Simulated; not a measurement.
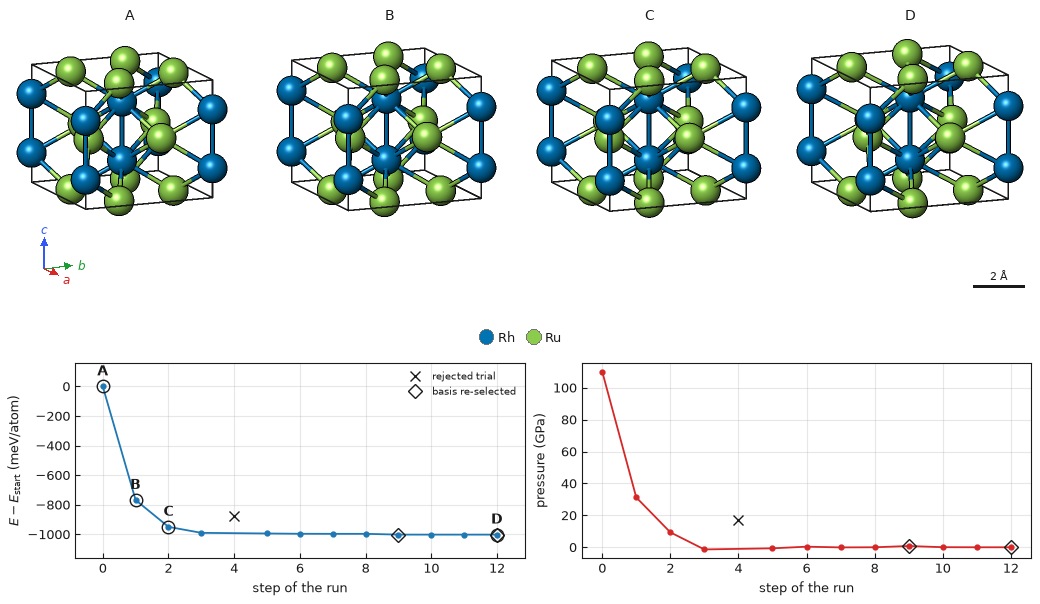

Frames of a relaxation of solid Ru2Rh (a generated structure, set up in I4/mcm), marked on the history of the run. The picture is a ball-and-stick view of the conventional cell (2 times the calculation's cell), seen slightly off an axis. Lengths and directions refer to the drawn axes.

The start is a swapped structure.

Computed with DFT, PAW plane waves, PBEsol.

The input:
```yaml
crystal:
  lattice:
    - [-2.70681649, 2.70681649, 2.36491623]
    - [2.70681649, -2.70681649, 2.36491623]
    - [2.70681649, 2.70681649, -2.36491623]
  atoms:
    - { symbol: Rh, position: [0.25, 0.25, 0.0] }
    - { symbol: Rh, position: [0.75, 0.75, 0.0] }
    - { symbol: Ru, position: [0.666, 0.166, 0.832] }
    - { symbol: Ru, position: [0.166, 0.334, 0.5] }
    - { symbol: Ru, position: [0.334, 0.834, 0.168] }
    - { symbol: Ru, position: [0.834, 0.666, 0.5] }
  symmetry: { tolerance: 0.0003 }
kpoints:
  mp_grid: { grid: [7, 7, 7], shift: [0, 0, 0] }
magnetization:
  spin_polarized: false
scf:
  occupations: { method: fermi_dirac }
  lower_state_search: "off"
hamiltonian:
  pseudopotentials: { kind: paw }
  xc: pbesol
basis:
  ecutwfc: 420
  fft_grid_basis: typed
relax:
  max_steps: 40
  cell: { p_target: 0.0 }
output:
  forces: true
  stress: true
  eigenvalues: true
  bader: true
  populations: true
  elf: true
  write_potential: true
  volumetric_format: npy
  dos:
    e_range: [-12, 8]
    de: 0.05
    projected: { site_lists: { Rh: [Rh], Ru: [Ru] } }
checkpoint:
  read: saved_state
```

Command:
```bash
dft run input.yaml --threads 2 --pin off --max-ram 2560MiB --backend cpu --events-out ev --progress --plain --runs-dir out
```

Describe the path.

After 9 accepted moves (12 points after the start) the energy has fallen by 1002 meV per atom. The largest force component goes from 2.6 to under 0.0001 eV/Å. The pressure goes from 110.08 to 0.00 GPa. The line search rejected the trial step at point 4 of the run, counted from 0. At 2 points the geometry stayed and the basis and grid were re-selected for the new cell (energy shift of 5.2 meV per atom at most each time). The largest moves relative to the cell, 0.25 Å, are those of Ru3, Ru4, Ru5 and Ru6. Ru3 goes along [−1 −1 0]. Rh stays in place. Cell: a = b 5.414 → 5.889 Å (+8.8 %), c 4.730 → 4.981 Å (+5.3 %). Volume +24.6 %. Some distances before and after: Ru3–Ru5 2.692 → 3.132 Å, Ru3–Ru4 2.856 → 3.236 Å, Ru3–Ru5 (another image) 2.542 → 2.265 Å, Rh1–Ru3 2.340 → 2.605 Å. Bond angles that change, for instance: Rh1–Ru6–Rh1 148.1° → 137.2°, Rh1–Ru6–Ru4 106.0° → 111.4°, Rh1–Ru6–Rh2 109.8° → 106.1°. The space group stays I4/mcm (No. 140). Energy changes below include the shifts from bases selected anew. From step 0 to 1: Ru atoms move most (0.05 Å), volume +14.0 %, energy −768 meV per atom. From step 1 to 2: Ru atoms move most (0.10 Å), volume +5.1 %, energy −181 meV per atom. From step 2 to 12: Ru atoms move most (0.10 Å), volume +4.0 %, energy −52.4 meV per atom.

```csv
step,"E − E(0), meV/atom","largest force component, eV/Å","pressure, GPa","volume, Å³/atom",note
0,0.00,2.6336,110.08,11.552,
1,-767.97,1.4019,31.24,13.163,
2,-949.37,0.6578,9.38,13.836,
3,-989.77,0.3158,-1.35,14.348,
4,-876.66,2.8400,17.02,14.026,rejected
5,-994.13,0.2117,-0.65,14.339,
6,-996.08,0.1005,0.38,14.355,
7,-996.47,0.0014,-0.07,14.356,
8,-996.47,0.0003,0.01,14.352,
9,-1001.70,0.0024,0.79,14.352,"same geometry, new basis"
10,-1001.80,0.0001,0.06,14.390,
11,-1001.80,0.0000,0.00,14.394,
12,-1001.82,0.0000,0.00,14.394,"same geometry, new basis"
```

Cost: the run behind this (6 atoms in its input) needed 1.8 min on 2 threads of Arm Neoverse V1, with a peak memory of 0.5 GiB. The host was shared, and the program was a development build.
